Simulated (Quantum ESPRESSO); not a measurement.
# Thickness dependence of 2H-WTe2, part 6 of 8

What does each added layer of 2H-WTe2 bring in screening, and what does it do to the gap?

Quantum ESPRESSO 7.5; plane-wave DFT, PBE, GBRV ultrasoft pseudopotentials.

So far. Step 8 (Bands along a path, 1 layer: no field): Along this path the valence top lies at K and the conduction bottom at K. Step 12 (Band structure, 1 layer: spin-orbit coupling): Along this path the valence top lies at K and the conduction bottom at K.

## 13. Relaxing cell and ions, 2 layers

Level of this step: plane-wave DFT, PBE-D3(BJ), GBRV ultrasoft pseudopotentials (Quantum ESPRESSO 7.5).

System of this step: 2H-WTe2, 2 layers, AA' stacking. The cell holds 6 atoms: 4 Te and 2 W. Cell: a = 3.550 Å, b = 3.550 Å, c = 28.267 Å, α = 90.0°, β = 90.0°, γ = 120.0°. It derives from WTe2. Vacuum lies along c.

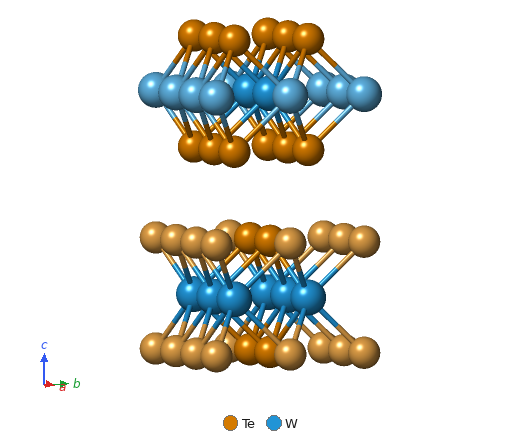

The cell of this step (tellurium orange, tungsten blue). 2×1×1 cells are drawn. Some periodic images of atoms are drawn too.

The input, n2.relax.in:

```
&control
  prefix = 'n2.relax'
  outdir = './out'
  pseudo_dir = './pseudo'
  nstep = 50
  forc_conv_thr = 0.0004
  calculation = 'vc-relax'
  etot_conv_thr = 1e-06
/
&system
  ibrav = 0
  nat = 6
  ntyp = 2
  ecutwfc = 50
  ecutrho = 250
  vdw_corr = 'grimme-d3'
  dftd3_version = 4
  occupations = 'smearing'
  smearing = 'fd'
  degauss = 0.004
/
&electrons
  conv_thr = 1e-09
  mixing_beta = 0.4
  electron_maxstep = 120
  mixing_mode = 'plain'
/
&ions
/
&cell
  cell_dofree = '2Dxy'
  press_conv_thr = 0.3
/
ATOMIC_SPECIES
  Te  127.6000  te_pbe_v1.uspp.F.UPF
  W   183.8400  w_pbe_v1.2.uspp.F.UPF
CELL_PARAMETERS angstrom
  3.55000000000000 0.00000000000000 0.00000000000000
  -1.77500000000000 3.07439018343476 0.00000000000000
  0.00000000000000 0.00000000000000 28.26726368753204
ATOMIC_POSITIONS crystal
  Te  0.333333333333 0.666666666667 0.300701196053
  W   0.000000000000 0.000000000000 0.371164893704
  Te  0.333333333333 0.666666666667 0.441628591354
  Te  0.000000000000 0.000000000000 0.558371408646
  W   0.333333333333 0.666666666667 0.628835106296
  Te  0.000000000000 0.000000000000 0.699298803947
K_POINTS automatic
  12 12 1 0 0 0
```

Command:

```bash
OMP_NUM_THREADS=1 mpirun -n 8 pw.x -nk 8 -in n2.relax.in > n2.relax.out
```

The log of the run:

```text
[banner, memory and clock lines left out]
Program PWSCF v.7.5 starts

          URL

     Message from routine setup:
     using ibrav=0 with symmetry is DISCOURAGED, use correct ibrav instead

     G-vector sticks info

     bravais-lattice index     =            0
     lattice parameter (alat)  =       6.7085  a.u.
     unit-cell volume          =    2081.9376 (a.u.)^3
     number of atoms/cell      =            6
     number of atomic types    =            2
     number of electrons       =        52.00
     number of Kohn-Sham states=           31
     kinetic-energy cutoff     =      50.0000  Ry
     charge density cutoff     =     250.0000  Ry
     scf convergence threshold =      1.0E-09
     mixing beta               =       0.4000
     number of iterations used =            8  plain     mixing
     energy convergence thresh.=      1.0E-06
     force convergence thresh. =      4.0E-04
     press convergence thresh. =      3.0E-01
     Exchange-correlation= SLA  PW   PBE  PBE
                           (   1   4   3   4   0   0   0)
     nstep                     =           50

     celldm(1)=   6.708528  celldm(2)=   0.000000  celldm(3)=   0.000000
     celldm(4)=   0.000000  celldm(5)=   0.000000  celldm(6)=   0.000000

     crystal axes: (cart. coord. in units of alat)
               a(1) = (   1.000000   0.000000   0.000000 )
               a(2) = (  -0.500000   0.866025   0.000000 )
               a(3) = (   0.000000   0.000000   7.962609 )

     reciprocal axes: (cart. coord. in units 2 pi/alat)
               b(1) = (  1.000000  0.577350 -0.000000 )
               b(2) = (  0.000000  1.154701  0.000000 )
               b(3) = (  0.000000 -0.000000  0.125587 )

     PseudoPot. # 1 for Te read from file:
     ./pseudo/te_pbe_v1.uspp.F.UPF
     Pseudo is Ultrasoft + core correction, Zval =  6.0
     Generated by new atomic code, or converted to UPF format
     Using radial grid of  891 points,  5 beta functions with:
                l(1) =   0
                l(2) =   0
                l(3) =   1
                l(4) =   1
                l(5) =   2
     Q(r) pseudized with  6 coefficients,  rinner =    1.800   1.800   1.800
                                                       1.800   1.800

     PseudoPot. # 2 for W  read from file:
     ./pseudo/w_pbe_v1.2.uspp.F.UPF
     Pseudo is Ultrasoft + core correction, Zval = 14.0
     Generated by new atomic code, or converted to UPF format
     Using radial grid of  923 points,  8 beta functions with:
                l(1) =   0
                l(2) =   0
                l(3) =   0
                l(4) =   1
                l(5) =   1
                l(6) =   2
                l(7) =   2
                l(8) =   3
     Q(r) pseudized with  6 coefficients,  rinner =    1.350   1.350   1.350
                                                       1.350   1.350   1.350
                                                       1.350

     atomic species   valence    mass     pseudopotential
     Te                6.00   127.60000     Te( 1.00)
     W                14.00   183.84000     W ( 1.00)

     12 Sym. Ops., with inversion, found ( 6 have fractional translation)

   Cartesian axes

     site n.     atom                  positions (alat units)
         1        Te     tau(   1) = (  -0.0000000   0.5773503   2.3943662  )
         2        W      tau(   2) = (   0.0000000   0.0000000   2.9554411  )
         3        Te     tau(   3) = (  -0.0000000   0.5773503   3.5165160  )
         4        Te     tau(   4) = (   0.0000000   0.0000000   4.4460935  )
         5        W      tau(   5) = (  -0.0000000   0.5773503   5.0071684  )
         6        Te     tau(   6) = (   0.0000000   0.0000000   5.5682433  )

     DFT-D3 Dispersion Correction (3-body terms):
       Reference C6 values for interpolation:

         atom   Coordination number   C6
         Te         0.000           851.07
         Te         0.981           850.20
         Te         1.964           837.16
         W          0.000          1628.72
         W          1.929          1086.81
         W         10.915           796.19

       Values used:

         atom   Coordination number  R0_AB[au]  C6      C8
         Te         4.231            3.676    837.16  84978.05
         W          6.949            3.766    796.19 128250.55
         Te         4.477            3.676    837.16  84978.05
         Te         4.477            3.676    837.16  84978.05
         W          6.949            3.766    796.19 128250.55
         Te         4.231            3.676    837.16  84978.05

         Molecular C6 ( Ry / a.u.^6 ) =     29633.25

     number of k points=    19  Fermi-Dirac smearing, width (Ry)=  0.0040
                       cart. coord. in units 2pi/alat
        k(    1) = (   0.0000000   0.0000000   0.0000000), wk =   0.0138889
        k(    2) = (   0.0000000   0.0962250   0.0000000), wk =   0.0833333
        k(    3) = (   0.0000000   0.1924501   0.0000000), wk =   0.0833333
        k(    4) = (   0.0000000   0.2886751   0.0000000), wk =   0.0833333
        k(    5) = (   0.0000000   0.3849002   0.0000000), wk =   0.0833333
        k(    6) = (   0.0000000   0.4811252   0.0000000), wk =   0.0833333
        k(    7) = (   0.0000000  -0.5773503   0.0000000), wk =   0.0416667
        k(    8) = (   0.0833333   0.1443376   0.0000000), wk =   0.0833333
        k(    9) = (   0.0833333   0.2405626   0.0000000), wk =   0.1666667
        k(   10) = (   0.0833333   0.3367877   0.0000000), wk =   0.1666667
        k(   11) = (   0.0833333   0.4330127   0.0000000), wk =   0.1666667
        k(   12) = (   0.0833333   0.5292377   0.0000000), wk =   0.1666667
        k(   13) = (   0.1666667   0.2886751   0.0000000), wk =   0.0833333
        k(   14) = (   0.1666667   0.3849002   0.0000000), wk =   0.1666667
        k(   15) = (   0.1666667   0.4811252   0.0000000), wk =   0.1666667
        k(   16) = (   0.1666667   0.5773503   0.0000000), wk =   0.0833333
        k(   17) = (   0.2500000   0.4330127   0.0000000), wk =   0.0833333
        k(   18) = (   0.2500000   0.5292377   0.0000000), wk =   0.1666667
        k(   19) = (   0.3333333   0.5773503   0.0000000), wk =   0.0277778

     Dense  grid:   138917 G-vectors     FFT dimensions: (  36,  36, 270)

     Smooth grid:    99169 G-vectors     FFT dimensions: (  36,  36, 243)

     Initial potential from superposition of free atoms

     starting charge      51.7985, renormalised to      52.0000

     negative rho (up, down):  1.257E-01 0.000E+00
     Starting wfcs are   42 randomized atomic wfcs

[...]
-0.6057  -0.2326   0.9534   1.0089   1.0929   1.5399   1.6195   1.6739
     1.8272   1.9262   4.2552   4.5828   4.9072   5.1177   5.1185

          k = 0.0000 0.3876 0.0000 ( 12437 PWs)   bands (ev):

   -71.1963 -71.1963 -35.4378 -35.4378 -35.4043 -35.4043 -35.3772 -35.3771
    -9.0371  -8.8677  -8.3847  -8.1887  -2.3004  -2.0560  -1.7362  -1.2805
    -1.1682  -0.8933   0.5990   0.6617   0.8143   1.2149   1.5497   1.6907
     1.9280   2.0301   4.2790   4.5742   4.6463   4.7944   5.4215

          k = 0.0000 0.4846 0.0000 ( 12393 PWs)   bands (ev):

   -71.1956 -71.1956 -35.4571 -35.4570 -35.4005 -35.4005 -35.3819 -35.3818
    -8.4966  -8.3624  -8.0416  -7.9141  -3.0358  -2.8501  -2.0094  -1.8716
    -1.2056  -0.7402   0.3678   0.4348   0.7480   0.9995   1.5722   1.7263
     2.1244   2.2836   4.5540   4.5831   4.6523   4.7358   5.7265

          k =-0.0000-0.5815 0.0000 ( 12386 PWs)   bands (ev):

   -71.1954 -71.1954 -35.4641 -35.4641 -35.3991 -35.3991 -35.3836 -35.3836
    -8.2466  -8.1468  -7.8918  -7.8130  -3.3715  -3.1892  -2.2266  -2.1295
    -1.1089  -0.6783   0.2880   0.3564   0.7831   0.8969   1.7152   1.7910
     2.1847   2.3702   4.5950   4.6263   4.7560   4.9630   5.5583

          k = 0.0839 0.1454 0.0000 ( 12483 PWs)   bands (ev):

   -71.1983 -71.1983 -35.4159 -35.4159 -35.3781 -35.3781 -35.3631 -35.3631
   -10.1736  -9.9838  -9.1544  -8.8713  -3.0176  -2.2719  -0.1329   0.2174
     0.2451   0.7624   1.2073   1.2211   1.3434   1.3935   1.7779   1.9869
     2.0944   2.5768   4.9494   5.0936   5.1262   5.3049   5.4234

          k = 0.0839 0.2423 0.0000 ( 12486 PWs)   bands (ev):

   -71.1975 -71.1975 -35.4114 -35.4114 -35.4003 -35.4003 -35.3696 -35.3696
    -9.7893  -9.6023  -8.8895  -8.6309  -2.6034  -1.8744  -0.5923  -0.5268
    -0.3685   0.1776   0.7214   0.8377   1.3664   1.3855   1.6164   1.8700
     2.0187   2.1851   4.3233   4.6366   4.8776   4.9629   5.1218

          k = 0.0839 0.3392 0.0000 ( 12450 PWs)   bands (ev):

   -71.1966 -71.1966 -35.4258 -35.4257 -35.4062 -35.4062 -35.3772 -35.3772
    -9.2660  -9.0885  -8.5347  -8.3162  -2.1615  -1.6571  -1.4982  -1.1914
    -0.8607  -0.6510   0.2815   0.4925   1.2332   1.2839   1.3367   1.5370
     2.0696   2.1130   4.0588   4.4103   4.7174   4.8702   5.0932

          k = 0.0839 0.4361 0.0000 ( 12426 PWs)   bands (ev):

   -71.1958 -71.1958 -35.4476 -35.4476 -35.4017 -35.4017 -35.3837 -35.3837
    -8.6958  -8.5436  -8.1623  -8.0032  -2.6140  -2.4331  -1.7719  -1.5735
    -1.2406  -0.8077   0.1373   0.2925   0.9590   1.1058   1.1544   1.2658
     2.1997   2.2766   4.1869   4.5180   4.6964   4.8042   5.4221

          k = 0.0839 0.5330 0.0000 ( 12393 PWs)   bands (ev):

   -71.1954 -71.1954 -35.4602 -35.4602 -35.3991 -35.3991 -35.3875 -35.3875
    -8.2692  -8.1618  -7.8997  -7.8094  -3.1991  -3.0219  -2.1294  -2.0501
    -1.1010  -0.6761   0.1299   0.1820   0.8073   0.9756   1.1640   1.2780
     2.2545   2.4289   4.5137   4.6285   4.7672   4.9298   5.7361

          k = 0.1679 0.2907 0.0000 ( 12459 PWs)   bands (ev):

   -71.1967 -71.1967 -35.4196 -35.4196 -35.4069 -35.4069 -35.3789 -35.3789
    -9.3460  -9.1662  -8.5873  -8.3613  -2.1718  -1.5007  -1.2376  -1.1860
    -0.6087  -0.3580  -0.0709   0.2653   1.0184   1.0292   1.5901   1.7290
     2.1398   2.2129   3.9074   4.3240   4.6818   4.8247   4.8837

          k = 0.1679 0.3876 0.0000 ( 12420 PWs)   bands (ev):

   -71.1959 -71.1959 -35.4379 -35.4379 -35.4024 -35.4024 -35.3892 -35.3891
    -8.8099  -8.6492  -8.2306  -8.0542  -2.1523  -2.0254  -1.5467  -1.2616
    -1.1221  -0.8896  -0.3152   0.0331   0.4955   0.5596   1.3172   1.3781
     2.2497   2.3174   3.9001   4.3619   4.7299   4.8563   4.9145

          k = 0.1679 0.4846 0.0000 ( 12392 PWs)   bands (ev):

   -71.1954 -71.1954 -35.4508 -35.4508 -35.3991 -35.3991 -35.3970 -35.3970
    -8.3118  -8.1916  -7.9140  -7.8042  -2.7593  -2.6159  -1.8822  -1.8505
    -1.0851  -0.7065  -0.2983  -0.0974   0.2214   0.3723   0.9561   1.1015
     2.3116   2.4495   4.2602   4.6119   4.7724   4.8895   5.0295

          k = 0.1679 0.5815 0.0000 ( 12382 PWs)   bands (ev):

   -71.1952 -71.1952 -35.4555 -35.4555 -35.3999 -35.3999 -35.3979 -35.3979
    -8.0843  -8.0033  -7.7767  -7.7143  -3.0292  -2.8731  -2.0937  -2.0913
    -1.0188  -0.6720  -0.2313  -0.1938   0.2266   0.3551   0.8020   0.9845
     2.3654   2.5717   4.4183   4.4749   4.8936   5.1096   5.1562

          k = 0.2518 0.4361 0.0000 ( 12392 PWs)   bands (ev):

   -71.1954 -71.1954 -35.4446 -35.4446 -35.4033 -35.4033 -35.3991 -35.3991
    -8.3319  -8.2064  -7.9207  -7.8023  -2.3971  -2.3937  -1.7484  -1.6509
    -1.0830  -0.8052  -0.5142  -0.2947  -0.2789  -0.0374   1.0347   1.1545
     2.3374   2.4454   4.1331   4.5752   4.6704   4.8587   4.8690

          k = 0.2518 0.5330 0.0000 ( 12375 PWs)   bands (ev):

   -71.1950 -71.1950 -35.4460 -35.4460 -35.4139 -35.4139 -35.3972 -35.3972
    -7.9891  -7.9206  -7.7082  -7.6541  -2.6175  -2.5302  -2.0637  -1.9627
    -1.0313  -0.9573  -0.7625  -0.5854  -0.2983  -0.1528   0.8290   0.9536
     2.5072   2.6821   4.1766   4.2401   4.5266   5.1375   5.1754

          k = 0.3357 0.5815 0.0000 ( 12408 PWs)   bands (ev):

   -71.1949 -71.1949 -35.4381 -35.4381 -35.4263 -35.4263 -35.3965 -35.3965
    -7.8392  -7.8392  -7.6131  -7.6131  -2.3591  -2.3591  -2.1532  -1.9972
    -1.4807  -1.2943  -0.8131  -0.8131  -0.2702  -0.2702   0.8319   0.8319
     2.6876   2.8744   3.9571   3.9571   4.3698   5.0534   5.5544

     the Fermi energy is     3.3485 ev

!    total energy              =    -424.48322976 Ry
     estimated scf accuracy    <          1.6E-11 Ry
     smearing contrib. (-TS)   =      -0.00000095 Ry
     internal energy E=F+TS    =    -424.48322881 Ry

     The total energy is F=E-TS. E is the sum of the following terms:
     one-electron contribution =   -2507.65888985 Ry
     hartree contribution      =    1259.10687572 Ry
     xc contribution           =    -140.41651693 Ry
     ewald contribution        =     964.67912044 Ry
     DFT-D3 Dispersion         =      -0.19381819 Ry

     convergence has been achieved in  14 iterations

     negative rho (up, down):  1.343E-01 0.000E+00

     Forces acting on atoms (cartesian axes, Ry/au):

     atom    1 type  1   force =    -0.00000000   -0.00000000   -0.00412778
     atom    2 type  2   force =     0.00000000    0.00000000    0.00177684
     atom    3 type  1   force =     0.00000000   -0.00000000    0.00217271
     atom    4 type  1   force =    -0.00000000    0.00000000   -0.00217271
     atom    5 type  2   force =    -0.00000000    0.00000000   -0.00177684
     atom    6 type  1   force =     0.00000000    0.00000000    0.00412778

     Total force =     0.007059     Total SCF correction =     0.000023

     Computing stress (Cartesian axis) and pressure

     negative rho (up, down):  1.343E-01 0.000E+00
          total   stress  (Ry/bohr**3)                   (kbar)     P=        1.08
   0.00000226  -0.00000000   0.00000000            0.33       -0.00        0.00
  -0.00000000   0.00000226   0.00000000           -0.00        0.33        0.00
  -0.00000000  -0.00000000   0.00001741           -0.00       -0.00        2.56

     Energy error            =      2.7E-04 Ry
     Gradient error          =      4.1E-03 Ry/Bohr
     Cell gradient error     =      3.3E-01 kbar

     number of scf cycles    =  19
     number of bfgs steps    =  18

     enthalpy           old  =    -424.4829568454 Ry
     enthalpy           new  =    -424.4832297580 Ry

     CASE: enthalpy          _new < enthalpy          _old

     new trust radius        =       0.0181819720 bohr
     new conv_thr            =       0.0000000001 Ry

     new unit-cell volume =   2051.34261 a.u.^3 (   303.97761 Ang^3 )
     density =      4.79669 g/cm^3

CELL_PARAMETERS (angstrom)
   3.523819047  -0.000000000   0.000000000
  -1.761909523   3.051716813   0.000000000
   0.000000000   0.000000000  28.267263688

ATOMIC_POSITIONS (crystal)
Te               0.3333333333        0.6666666667        0.3134579628
W                0.0000000000        0.0000000000        0.37786
```

Run time: 20 min. Hardware: 8 MPI ranks of Arm Neoverse V1, shared host; peak memory 2.3 GiB.

Relaxation path (22 of 24):

```csv
step,energy less that of the first step (eV),largest force (eV/Å),volume (Å³)
1,0.0000,2.0193,308.51
2,-0.3557,1.5418,304.74
3,-0.6159,0.9400,300.99
4,-0.7290,0.1219,296.51
5,-0.7355,0.1122,297.81
6,-0.7388,0.1379,298.77
8,-0.7465,0.1000,301.43
9,-0.7486,0.0464,303.24
10,-0.7489,0.0533,303.35
11,-0.7493,0.0587,303.43
12,-0.7499,0.0645,303.50
13,-0.7510,0.0706,303.58
14,-0.7527,0.0774,303.66
15,-0.7551,0.0847,303.77
16,-0.7588,0.0917,303.89
17,-0.7637,0.0962,304.02
19,-0.7734,0.1061,304.16
20,-0.7739,0.0816,303.98
21,-0.7746,0.0165,303.49
22,-0.7747,0.0029,303.41
23,-0.7747,0.0005,303.42
24,-0.7728,0.0004,303.42
```

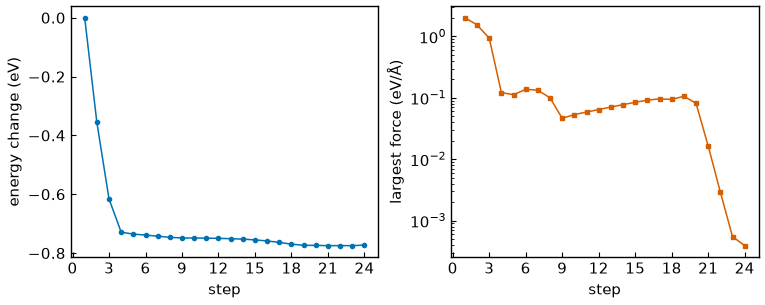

Energy and largest force along the relaxation.

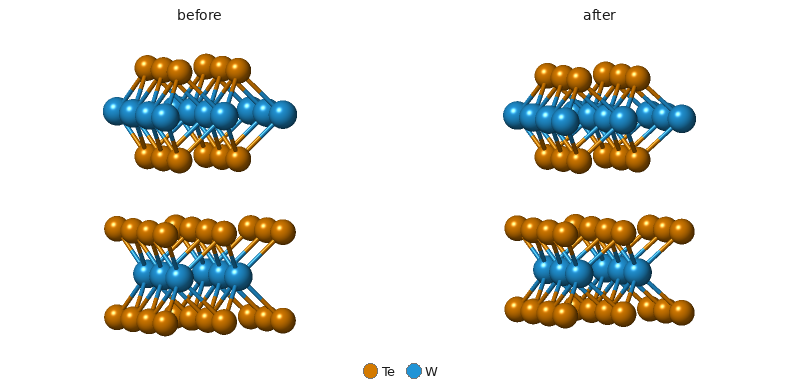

The structure before and after the relaxation, drawn at the same scale.

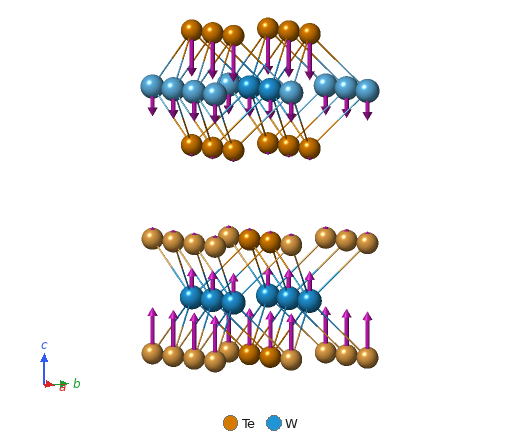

Displacements in the relaxation, exaggerated, measured against the changing cell; the longest in the cell stands for 0.35 Å. 2×1×1 cells are drawn. Some periodic images of atoms are drawn too.

```csv
cell as run,before,after,change
a (Å),3.550,3.521,-0.8 %
b (Å),3.550,3.521,-0.8 %
```

The atoms that moved most (Å, along periodic axes as changes of fractional coordinates times the final cell, across vacuum about the mean position):

```csv
atom,dx,dy,dz,length
Te6,0.000,0.000,-0.352,0.352
Te1,0.000,0.000,0.352,0.352
W5,0.000,0.000,-0.188,0.188
W2,0.000,0.000,0.188,0.188
Te3,0.000,0.000,0.026,0.026
Te4,0.000,0.000,-0.026,0.026
```

Final coordinates:

```cif
data_structure
_symmetry_space_group_name_H-M 'P 1'
_symmetry_Int_Tables_number 1
_cell_length_a 3.5206
_cell_length_b 3.5206
_cell_length_c 28.2673
_cell_angle_alpha 90.000
_cell_angle_beta 90.000
_cell_angle_gamma 120.000
_cell_volume 303.42
loop_
_atom_site_label
_atom_site_type_symbol
_atom_site_fract_x
_atom_site_fract_y
_atom_site_fract_z
_atom_site_occupancy
Te1 Te 0.33333 0.66667 0.31315 1
W2 W 0.00000 0.00000 0.37781 1
Te3 Te 0.33333 0.66667 0.44253 1
Te4 Te 0.00000 0.00000 0.55747 1
W5 W 0.33333 0.66667 0.62219 1
Te6 Te 0.00000 0.00000 0.68685 1
```

 The last row is no step: it is a fresh SCF in the final cell with a new plane-wave basis, +2 meV from the row before.

This step gave:

```
free energy  : -5775.3879 eV
Fermi energy : 3.366 eV
```

(Part 6 of 8 ends here.)

[Logs are printed without paths, hosts, clocks, repeated set-up lines and the standing remarks that a program may print on its own settings, such as how far it seeks lower states.]

[Hosts, paths, dates, database ids (printed as entryN), source tags and the programs' standing remarks are cut or masked in the printed files.]

[Maps of the electrostatic potential energy from the unnamed code leave out the sawtooth potential of an applied field or a dipole correction, so their vacuum need not be flat; planar profiles and work functions include it.]
